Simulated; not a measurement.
# Magnetic state of 1 ML Co on Ir(001), 3 substrate layers from several starts

Does 1 ML Co on Ir(001), 3 substrate layers prefer parallel or opposed moments?

Program: an electronic-structure code. Level of theory: PBE; plane-wave spin-polarised DFT, collinear, PAW, self-consistent single point; PAW set soft_1. Results are calculated unless marked as measured.

## Step 1: Starting point

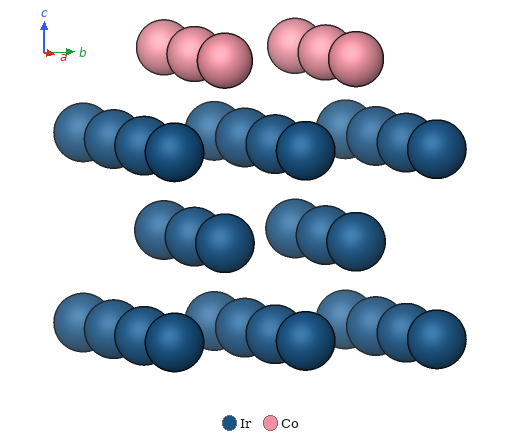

Start, viewed from the side, with the c axis up; iridium blue, cobalt pink. 3×2×1 cells are drawn. Some periodic images of atoms are drawn too.

The cell holds 4 atoms: 3 Ir and 1 Co. Cell: a = 2.709 Å, b = 2.709 Å, c = 19.596 Å, α = 90.0°, β = 90.0°, γ = 90.0°. pseudomorphic film on the measured substrate lattice, hard-sphere layer spacings, unrelaxed, 14 A of vacuum. Vacuum lies along c.

## Step 2: Start 1: ferro +

The density is converged from the given moments; the state reached depends on that start.

All moments start parallel, the simplest order.

Input file input.yaml:

```yaml
crystal:
  lattice:
    - [2.709068, 0.0, 0.0]
    - [0.0, 2.709068, 0.0]
    - [0.0, 0.0, 19.595874]
  atoms:
    - { symbol: Ir, position: [0.0, 0.0, 0.357218] }
    - { symbol: Ir, position: [0.5, 0.5, 0.454973] }
    - { symbol: Ir, position: [0.0, 0.0, 0.552729] }
    - { symbol: Co, position: [0.5, 0.5, 0.642782], spin: 2.0 }
magnetization:
  spin_polarized: true
kpoints:
  mp_grid: { grid: [14, 14, 1] }
hamiltonian:
  xc: pbe
  pseudopotentials: { kind: paw, paw: { folder: soft_1 } }
scf:
  occupations: { method: fermi_dirac, width: 0.15 }
  lower_state_search: "off"
checkpoint:
  write: ground.run
  compress: false
  write_wavefunctions: false
  write_every: 100000
output:
  write_density: true
  write_potential: true
  elf: true
  volumetric_format: npy
```

Started as:

```console
$ dft run input.yaml --threads 4 --pin off --max-ram 8192MiB --backend cpu --events-out ev --progress --plain --runs-dir out
```

Numbers of over 12 decimals in the logs are rounded to 6 here.

What it wrote:

```text
band count auto-derived: 43 (N_el = 68.0; filled up to band 34; 42 by the electrons, moments and atoms)
Engine: dft, aarch64-unknown-linux-gnu
Pseudopotentials: kind: paw
Pseudopotential: Ir, paw, valence charge 17, recommended cutoff 420 eV (normal), soft_1/Ir.paw
Pseudopotential: Co, paw, valence charge 17, recommended cutoff 420 eV (normal), soft_1/Co.paw
Functional definition: PBE
  parameter kappa = 0.804
  parameter beta = 0.066725
  exchange = pbe_x(kappa = kappa, mu = beta*pi^2/3)
  correlation = pbe_c(beta = beta)
Crystal: 4 atoms, lattice volume = 143.815 Å³
Basis set: ecut = 420 eV, 2869 PW (Γ)
Bands: 43, of which v1, the nominal top of the filled ones, is band 34 counted from 1 (33 counted from 0)
Symmetry: 8 space group operations
Space group: P4mm (ITA 99), of the structure as read, at distance tolerance 5.2e-5 Å
Magnetic group: BNS 99.163 (UNI 823), of the structure as read, at distance tolerance 5.2e-5 Å
k-points: 36 of 196
Non-local potential: Ir, projectors of the file, l = 0: 3, l = 1: 2, l = 2: 2, l = 3: 1
Non-local potential: Co, projectors of the file, l = 0: 3, l = 1: 2, l = 2: 3, l = 3: 1
PAW form: soft (Blöchl's): semilocal exchange-correlation on the pseudo side does not see the compensation charge
PAW one-centre angular grid: Ir, 590 points (default); XC on 64 Gauss nodes
PAW one-centre angular grid: Co, 590 points (default); XC on 64 Gauss nodes
Initial density: superposition of atomic densities (neutral atoms: chi_scale 0, normalization atom)
Starting moments: Σ|m| = 2 μB on 1 of 4 sites
Initial wavefunctions: pseudopotential atomic-orbital guess
Functional: x = pbe(κ = 0.804, μ = 0.219515), c = pbe(β = 0.066725)
SCF iter   1: F=—  HF=-40936.081251 eV  |F-HF|=—  |Δ(HF+E_count)|=         —  Δρ=1.18e-1 (↑3.37e-2 ↓1.18e-1)  dr2=8.89e1  dr2_m=2.72e0  M=0.801 μB ∫|m|=0.851 μB  β_m=0.30  ethr=3.10e-3  ⟨swp⟩=9.2  Hψ=14996  notcnv=0  defer=1
preconditioner: auto → LDOS  [metal: Δε(μ)=0.014 eV  Ē_g=7.086 eV  σ=0.150 eV  W_gap=0.02  n_scr=34 (ndim 8)  ℏωp=18.6 eV  f_vac=0.537  D(μ)=5.21/eV (n_scr^D=42)]
spin=Collinear: LDOS preconditioning applied to the charge; magnetization (m = ρ↑ − ρ↓) channel mixes plain (no charge-response kernel on spin).
SCF iter   2: F=—  HF=-40935.091512 eV  |F-HF|=—  |Δ(HF+E_count)|=   9.90e-1  Δρ=8.49e-2 (↑3.21e-2 ↓8.49e-2)  dr2=6.43e1  dr2_m=1.02e0  M=0.865 μB ∫|m|=0.937 μB  β_m=0.30  ethr=3.10e-3  ⟨swp⟩=2.8  Hψ=5103  notcnv=0  defer=22
SCF iter   3: F=—  HF=-40934.235119 eV  |F-HF|=—  |Δ(HF+E_count)|=   8.56e-1  Δρ=1.30e-2 (↑1.30e-2 ↓1.04e-2)  dr2=4.07e0  dr2_m=3.77e-2  M=1.421 μB ∫|m|=1.527 μB  β_m=1.00  ethr=3.10e-3  ⟨swp⟩=3.8  Hψ=6801  notcnv=0  defer=21
SCF iter   4: F=—  HF=-40934.131261 eV  |F-HF|=—  |Δ(HF+E_count)|=   1.04e-1  Δρ=1.68e-2 (↑1.68e-2 ↓1.30e-2)  dr2=2.75e0  dr2_m=8.89e-3  M=1.488 μB ∫|m|=1.635 μB  β_m=1.00  ethr=3.10e-3  ⟨swp⟩=3.1  Hψ=5397  notcnv=0  defer=16
SCF iter   5: F=—  HF=-40934.131260 eV  |F-HF|=—  |Δ(HF+E_count)|=   6.35e-7  Δρ=2.17e-2 (↑6.88e-3 ↓2.17e-2)  dr2=1.25e0  dr2_m=2.50e-1  M=1.819 μB ∫|m|=1.980 μB  β_m=1.00  ethr=3.10e-3  ⟨swp⟩=2.0  Hψ=3516  notcnv=0  defer=16
SCF iter   6: F=—  HF=-40934.101619 eV  |F-HF|=—  |Δ(HF+E_count)|=   2.96e-2  Δρ=3.42e-3 (↑1.76e-3 ↓3.42e-3)  dr2=4.22e-2  dr2_m=2.67e-3  M=1.864 μB ∫|m|=2.042 μB  β_m=1.00  ethr=1.84e-3  ⟨swp⟩=1.9  Hψ=4139  notcnv=0  defer=16
SCF iter   7: F=—  HF=-40934.153076 eV  |F-HF|=—  |Δ(HF+E_count)|=   5.15e-2  Δρ=1.75e-3 (↑1.24e-3 ↓1.75e-3)  dr2=2.11e-3  dr2_m=2.04e-3  M=1.895 μB ∫|m|=2.084 μB  β_m=0.30  ethr=6.21e-5  ⟨swp⟩=2.0  Hψ=4767  notcnv=0  defer=16
Mixer restart at iter 7: flushing history
spin-set hold released at iteration 7 (site moments contracting): the magnetisation degrees of freedom join the quasi-Newton model from the next iteration; the mixer history was flushed
SCF iter   8: F=—  HF=-40934.184440 eV  |F-HF|=—  |Δ(HF+E_count)|=   3.14e-2  Δρ=4.21e-3 (↑1.91e-3 ↓4.21e-3)  dr2=3.01e-2  dr2_m=1.15e-2  M=1.946 μB ∫|m|=2.141 μB  β_m=0.30  ethr=3.10e-6  ⟨swp⟩=2.1  Hψ=5588  notcnv=0  defer=16
SCF iter   9: F=—  HF=-40934.195526 eV  |F-HF|=—  |Δ(HF+E_count)|=   1.11e-2  Δρ=5.19e-3 (↑2.01e-3 ↓5.19e-3)  dr2=5.61e-2  dr2_m=1.61e-2  M=1.972 μB ∫|m|=2.170 μB  β_m=0.61  ethr=3.10e-6  ⟨swp⟩=2.0  Hψ=4664  notcnv=0  defer=16
SCF iter  10: F=—  HF=-40934.216294 eV  |F-HF|=—  |Δ(HF+E_count)|=   2.08e-2  Δρ=2.62e-3 (↑1.38e-3 ↓2.62e-3)  dr2=3.59e-2  dr2_m=4.51e-3  M=2.038 μB ∫|m|=2.247 μB  β_m=0.82  ethr=3.10e-6  ⟨swp⟩=2.5  Hψ=6232  notcnv=0  defer=16
SCF iter  11: F=—  HF=-40934.231032 eV  |F-HF|=—  |Δ(HF+E_count)|=   1.47e-2  Δρ=5.21e-3 (↑2.40e-3 ↓5.21e-3)  dr2=1.12e-1  dr2_m=2.71e-3  M=2.130 μB ∫|m|=2.362 μB  β_m=0.64  ethr=3.10e-6  ⟨swp⟩=2.7  Hψ=6658  notcnv=0  defer=16
SCF iter  12: F=—  HF=-40934.226448 eV  |F-HF|=—  |Δ(HF+E_count)|=   4.58e-3  Δρ=9.93e-4 (↑9.93e-4 ↓6.23e-4)  dr2=9.21e-3  dr2_m=1.10e-4  M=2.095 μB ∫|m|=2.326 μB  β_m=0.76  ethr=3.10e-6  ⟨swp⟩=3.0  Hψ=6261  notcnv=0  defer=16
SCF iter  13: F=—  HF=-40934.227444 eV  |F-HF|=—  |Δ(HF+E_count)|=   9.96e-4  Δρ=2.10e-4 (↑1.85e-4 ↓2.10e-4)  dr2=1.37e-3  dr2_m=7.75e-6  M=2.078 μB ∫|m|=2.313 μB  β_m=0.63  ethr=3.10e-6  ⟨swp⟩=2.0  Hψ=5766  notcnv=0  defer=16
SCF iter  14: F=—  HF=-40934.227394 eV  |F-HF|=—  |Δ(HF+E_count)|=   4.99e-5  Δρ=1.24e-4 (↑6.62e-5 ↓1.24e-4)  dr2=6.11e-5  dr2_m=5.35e-6  M=2.084 μB ∫|m|=2.320 μB  β_m=0.66  ethr=2.01e-6  ⟨swp⟩=2.1  Hψ=4080  notcnv=0  defer=16
SCF iter  15: F=—  HF=-40934.227399 eV  |F-HF|=—  |Δ(HF+E_count)|=   5.54e-6  Δρ=7.64e-5 (↑3.17e-5 ↓7.64e-5)  dr2=1.29e-5  dr2_m=2.88e-6  M=2.085 μB ∫|m|=2.322 μB  β_m=0.83  ethr=8.98e-8  ⟨swp⟩=2.5  Hψ=4664  notcnv=0  defer=15
SCF iter  16: F=—  HF=-40934.227408 eV  |F-HF|=—  |Δ(HF+E_count)|=   8.28e-6  Δρ=7.22e-5 (↑1.86e-5 ↓7.22e-5)  dr2=1.01e-5  dr2_m=2.56e-6  M=2.085 μB ∫|m|=2.323 μB  β_m=0.86  ethr=1.90e-8  ⟨swp⟩=2.1  Hψ=4490  notcnv=0  defer=15
SCF iter  17: F=—  HF=-40934.227409 eV  |F-HF|=—  |Δ(HF+E_count)|=   1.28e-6  Δρ=3.63e-5 (↑1.07e-5 ↓3.63e-5)  dr2=4.84e-6  dr2_m=6.02e-7  M=2.086 μB ∫|m|=2.323 μB  β_m=0.72  ethr=1.48e-8  ⟨swp⟩=2.5  Hψ=4739  notcnv=0  defer=15
SCF iter  18: F=-40934.227409 eV  HF=-40934.227409 eV  |F-HF|=1.55e-8  |Δ(HF+E_count)|=   2.39e-8  Δρ=6.23e-6 (↑2.56e-6 ↓6.23e-6)  dr2=5.45e-8  dr2_m=1.86e-8  M=2.086 μB ∫|m|=2.323 μB  ethr=1.47e-10  ⟨swp⟩=7.5  Hψ=13246  notcnv=0
SCF 1 converged in 18 iterations: F = -40934.227409 eV  dr2 = 5.45e-8
  greatest PAW one-centre occupation: 1.002 electrons in one spin orbital (limit 2), on the Co atom at site 3 (counted from 0), in its partial waves of l = 1
WARN: The output density's exchange-correlation potential varies sharply where the density is thin. Do not read a vacuum level from v_tot or v_xc, or from such a field of the output density. On a cell that repeats whose density bears no net charge and no dipole along the vacuum's axis use v_es (v_loc + v_h of the components); under efield.dipole_correction with no amplitude use v_es + v_field, which holds any externa [...]
SCF converged after 18 iterations
Magnetization: 2.0855 μB (35.0428 up, 32.9572 down)
Absolute magnetization: 2.3246 μB (∫|ρ↑−ρ↓|, with the PAW one-centre terms)
Spin contamination: 0.2909 ħ² per cell (⟨S²⟩ above its minimum at these occupations)
Per-site moments (μB) at R_I (Å): [(0.039525, 1.117489), (-0.046790, 1.117489), (0.206561, 1.074369), (1.893673, 1.074369)]
Free energy (F): -40934.227409 eV
Harris-Foulkes:  -40934.227409 eV  (|F-HF|=1.55e-8)
Internal energy: -40933.802771 eV  (E = F + TS)
E sigma→0 (E₀):  -40934.015090 eV
Entropy (-TS):   -0.424638 eV (-106.159 meV/atom)
Fermi energy:    5.916231 eV
--- Per-component energies (eV) ---
  E_band       = -1697.477066
  E_kinetic    = 1906.018367
  E_local      = -79030.758619  (includes V_loc(G=0)·N_el)
  E_nonlocal   = 1008.395843
  E_hartree    = 38351.222705
  E_xc         = -778.192156
  E_vxc        = -882.211438  (∫ρ·V_xc dr)
  E_paw        = -29370.192321  (= ΣΔE_a)
  E_vpaw       = -1401.360731  (= ΣTr[D̂ρ^β])
  E_aug_tail   = 0.001026  (compensation charges beyond the density's cutoff)
  E_ewald      = 26979.702384
  E_smearing   = -0.424638  (= −TS)
  E_closure    = 0.000000  (closes the sum)
  Σ components = -40934.227409   (vs F -40934.227409, Δ=0.00e0)
--- Band table (eV; the first three rows and the last of 72) ---
  k-point 0 ↑: bands = [... 30 lower, 4.2361, 4.4610, 5.1435, 5.1435, 5.2624, 6.0794, 6.2181, 6.8731, ... 5 higher]
  k-point 1 ↑: bands = [... 30 lower, 4.2040, 4.4059, 4.8881, 4.9755, 5.4196, 6.0239, 6.0685, 6.6639, ... 5 higher]
  k-point 2 ↑: bands = [... 30 lower, 4.2120, 4.2898, 4.5387, 4.8131, 5.4515, 5.7239, 5.8048, 6.5734, ... 5 higher]
  k-point 35 ↓: bands = [... 30 lower, 6.5861, 6.7679, 6.8258, 7.4706, 7.8209, 8.2638, 9.1537, 9.1537, ... 5 higher]
```

The job ended after 21 s (4 threads of Arm Neoverse V2, shared host; peak memory 0.73 GiB; 81 s of CPU time).

Site moment by atom:

```csv
atom,site moment (μB)
Ir1,0.04
Ir2,-0.05
Ir3,0.21
Co4,1.89
```

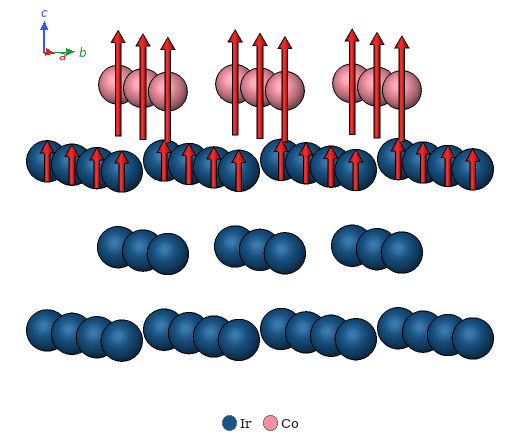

Site moment as arrows, the longest 1.89 μB. Up and down stand for the sign. Arrows give size and sign along the axis of quantisation, drawn up and down the page. Each arrow also spans its atom, so small moments look longer than they are. 3×3×1 cells are drawn. Some periodic images of atoms are drawn too.

The run ends ferromagnetic, with moments up to 1.89 μB.

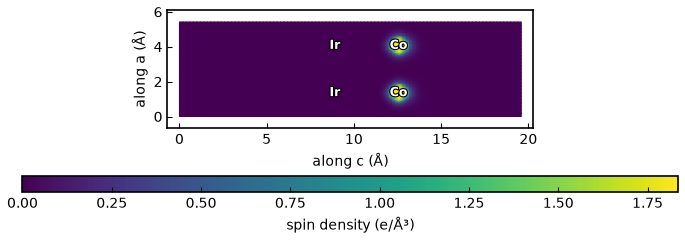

Spin density in the ca plane at fractional y = 0.500, with atoms of Ir and Co within 0.2 Å of it.

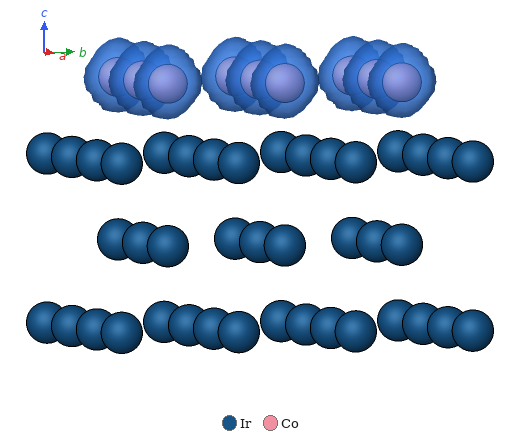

Surface of spin density = 0.18 e/Å³, which holds about 70 % of the integral of its size. 3×3×1 cells are drawn.

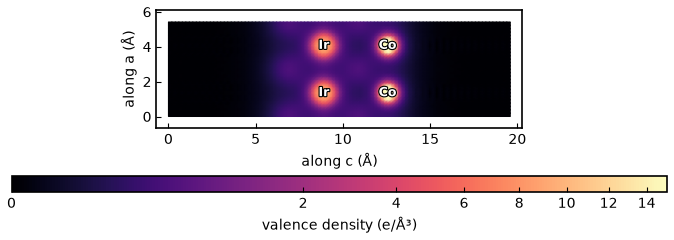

Valence density in the ca plane at fractional y = 0.500, with atoms of Ir and Co within 0.2 Å of it. It is the smooth field of the valence electrons, not physical close to the nuclei. The colour scale is stretched toward low values.

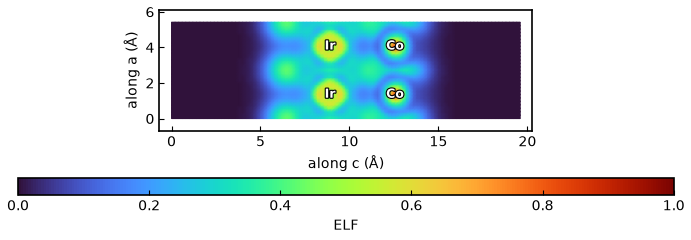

ELF in the ca plane at fractional y = 0.500, with atoms of Ir and Co within 0.2 Å of it. It is the smooth field of the valence electrons, not physical close to the nuclei.

[end of part 1 of 2]

[Logs and program files are shortened in this print: banners, set-up blocks, solver, clock and traceback lines can be left out without a mark of their own.]

[Logs are printed without paths, hosts, clocks, repeated set-up lines and the standing remarks that a program may print on its own settings, such as how far it seeks lower states.]

[Hosts, paths, dates, database ids (printed as entryN), source tags and the programs' standing remarks are cut or masked in the printed files.]

[Where a cell is said to come from a database of computed structures, the database is the Materials Project.]
